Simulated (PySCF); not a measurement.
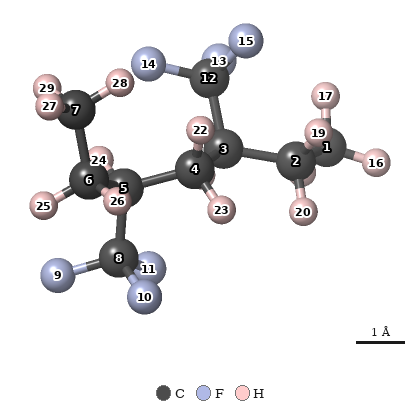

The input geometry (ball-and-stick view, seen at a tilt; atoms are numbered from 1 in the order of the input).

NMR shielding calculation, with input and output: C9H14F6

The run: NMR shielding calculation of C9H14F6. Method and program: GIAO revPBE/6-31G* NMR shielding, non-relativistic, gas phase (PySCF 2.14.0).

The geometry comes from this level: GFN1-xTB. Figures and captions count atoms from 1; the log counts them from 0 in places.

Log
```
coarse grid: 24976 points
cycle   1  E = -949.8560370634  dE =  1.778e+00  |g| = 1.343e+00  |ddm| = 4.892e+00
cycle   2  E = -949.2028455564  dE =  6.532e-01  |g| = 2.388e+00  |ddm| = 2.503e+00
cycle   3  E = -950.1850751710  dE = -9.822e-01  |g| = 1.837e-01  |ddm| = 1.583e+00
cycle   4  E = -950.1922831238  dE = -7.208e-03  |g| = 7.338e-02  |ddm| = 2.607e-01
cycle   5  E = -950.1934691844  dE = -1.186e-03  |g| = 1.731e-02  |ddm| = 8.361e-02
cycle   6  E = -950.1935340626  dE = -6.488e-05  |g| = 4.147e-03  |ddm| = 2.165e-02
cycle   7  E = -950.1935370504  dE = -2.988e-06  |g| = 1.619e-03  |ddm| = 4.701e-03
final grid: 245704 points
cycle   8  E = -950.1334135961  dE = -1.570e-04  |g| = 1.987e-02  |ddm| = 6.628e-02
cycle   9  E = -950.1332750020  dE =  1.386e-04  |g| = 3.228e-02  |ddm| = 4.708e-02
cycle  10  E = -950.1335069181  dE = -2.319e-04  |g| = 3.062e-03  |ddm| = 2.947e-02
cycle  11  E = -950.1335084892  dE = -1.571e-06  |g| = 6.876e-04  |ddm| = 2.828e-03
cycle  12  E = -950.1335085873  dE = -9.806e-08  |g| = 1.505e-04  |ddm| = 6.499e-04
cycle  13  E = -950.1335085922  dE = -4.856e-09  |g| = 3.185e-05  |ddm| = 1.693e-04
cycle  14  E = -950.1335085923  dE = -1.623e-10  |g| = 1.532e-05  |ddm| = 3.981e-05
```

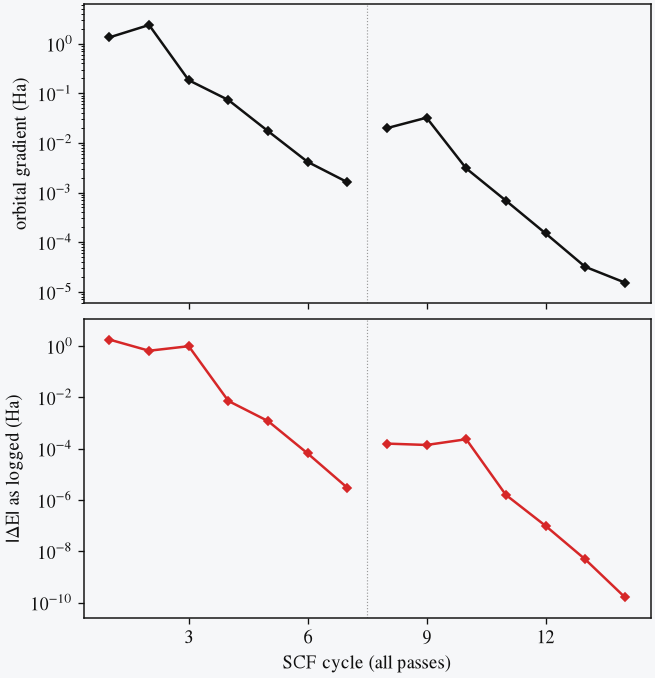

Convergence of the self-consistent field: orbital gradient and size of the energy change against the SCF cycle. The dotted line marks the change from a coarse to the final integration grid. The first 7 cycles use a coarse grid, the final grid takes over at cycle 8, and the field converges after 14 cycles in all.

```
converged SCF energy = -950.1335085923

GIAO shielding tensors (ppm)
atom      isotropic    diamagn.    paramagn.     s11        s22        s33       span
  0 C      176.238     245.664     -69.426    165.828    173.850    189.036     23.209
  1 C      161.993     246.549     -84.556    144.993    161.686    179.299     34.306
  2 C      145.754     251.195    -105.441    139.864    143.587    153.812     13.948
  3 C      158.380     252.131     -93.751    136.859    157.704    180.577     43.718
  4 C      144.785     249.688    -104.903    138.750    147.755    147.849      9.100
  5 C      165.584     243.760     -78.176    156.206    163.240    177.305     21.100
  6 C      177.512     247.684     -70.172    166.005    177.528    189.002     22.997
  7 C       61.415     248.633    -187.218     56.499     62.147     65.598      9.100
  8 F      273.228     469.998    -196.770    198.580    277.103    344.000    145.420
  9 F      284.083     475.057    -190.974    210.042    294.097    348.111    138.069
 10 F      271.738     480.004    -208.267    197.738    277.718    339.758    142.020
 11 C       61.622     247.074    -185.452     56.987     63.127     64.752      7.765
 12 F      257.499     471.391    -213.892    185.079    262.414    325.004    139.925
 13 F      263.202     480.317    -217.115    190.950    269.099    329.557    138.607
 14 F      284.673     474.969    -190.296    209.412    296.356    348.250    138.838
 15 H       31.322      28.090       3.232     26.628     28.592     38.745     12.117
 16 H       30.928      28.935       1.993     25.770     31.728     35.286      9.516
 17 H       31.447      29.688       1.758     27.588     30.188     36.564      8.977
 18 H       30.514      32.188      -1.674     27.015     30.559     33.969      6.954
 19 H       30.786      32.615      -1.829     25.123     32.244     34.990      9.867
 20 H       29.863      35.419      -5.557     25.662     30.265     33.660      7.998
 21 H       30.473      36.034      -5.561     26.595     31.497     33.328      6.733
 22 H       30.922      35.813      -4.890     26.270     32.994     33.503      7.233
 23 H       30.042      35.076      -5.034     27.847     29.934     32.345      4.498
 24 H       30.494      29.861       0.632     24.313     31.661     35.507     11.193
 25 H       31.054      31.039       0.015     26.699     31.007     35.457      8.758
 26 H       31.235      28.861       2.373     26.463     28.639     38.602     12.140
 27 H       31.153      31.643      -0.490     26.516     32.074     34.870      8.354
 28 H       31.499      30.759       0.740     27.743     30.075     36.678      8.935
```

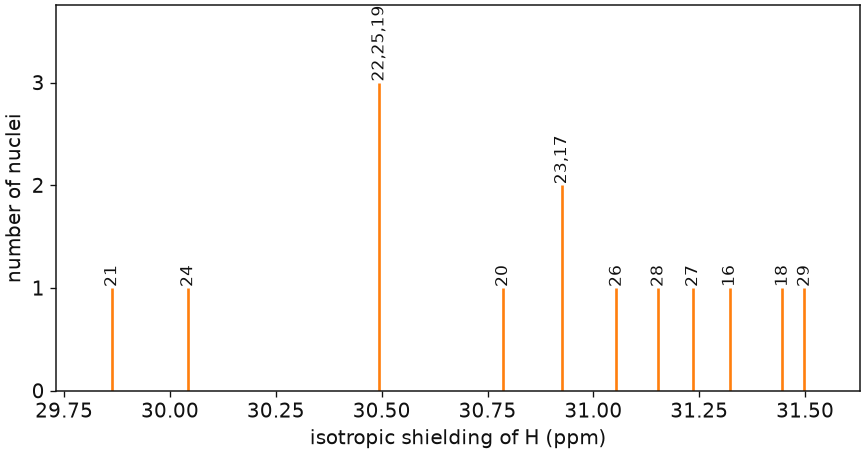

Isotropic shieldings of the hydrogen nuclei in this fixed geometry, labelled by atom number; shielding grows to the right, so chemical shift grows to the left. The least shielded is H21 (29.9 ppm), the most shielded H29 (31.5 ppm).

This output came from the following input.

Input
```
{"job": {"xc": "revPBE", "basis": "6-31G*", "kind": "nmr", "pop": false}, "charge": 0, "multiplicity": 1}
C      3.477906    -0.033729    -1.224801
C      2.047817    -0.567547    -1.263288
C      1.132342     0.078265    -0.208598
C     -0.317034    -0.418871    -0.377071
C     -1.373547     0.580229     0.130314
C     -2.687605    -0.113377     0.531567
C     -2.563591    -0.852444     1.861671
C     -1.673583     1.593507    -0.964828
F     -2.531315     2.529938    -0.547519
F     -2.211441     1.011319    -2.044728
F     -0.565466     2.229446    -1.375593
C      1.611202    -0.255080     1.199262
F      2.717887     0.417869     1.530639
F      0.684562     0.050771     2.123242
F      1.876729    -1.559929     1.339609
H      4.035576    -0.431789    -2.072434
H      3.982819    -0.334272    -0.308225
H      3.482448     1.054880    -1.285988
H      2.051169    -1.652093    -1.120296
H      1.616963    -0.362349    -2.247850
H      1.176527     1.167999    -0.308717
H     -0.422509    -1.367317     0.155329
H     -0.509375    -0.618249    -1.434762
H     -0.989861     1.147640     0.984895
H     -3.467243     0.649204     0.616911
H     -2.986273    -0.807679    -0.259505
H     -3.524001    -1.296105     2.123621
H     -1.821141    -1.648584     1.803647
H     -2.269871    -0.163700     2.654356
```

The first line tells a small driver script what to run in PySCF; the rest is the geometry in Å.

Command:
```bash
OMP_NUM_THREADS=1 python <driver script> task.json out
```

Summary

- outcome: converged
- total energy: −950.133509 hartree
- HOMO: −7.50 eV
- LUMO: 1.93 eV
- dipole moment: 0.99 D
- isotropic shielding, C: 61.4 to 177.5 ppm
- isotropic shielding, F: 257.5 to 284.7 ppm
- isotropic shielding, H: 29.9 to 31.5 ppm
- hardware: 1 CPU thread, shared host
- wall time: 94 s
- peak memory: 1.3 GiB

Hardware used: one thread of Arm Neoverse V2. The machine was shared with other jobs.
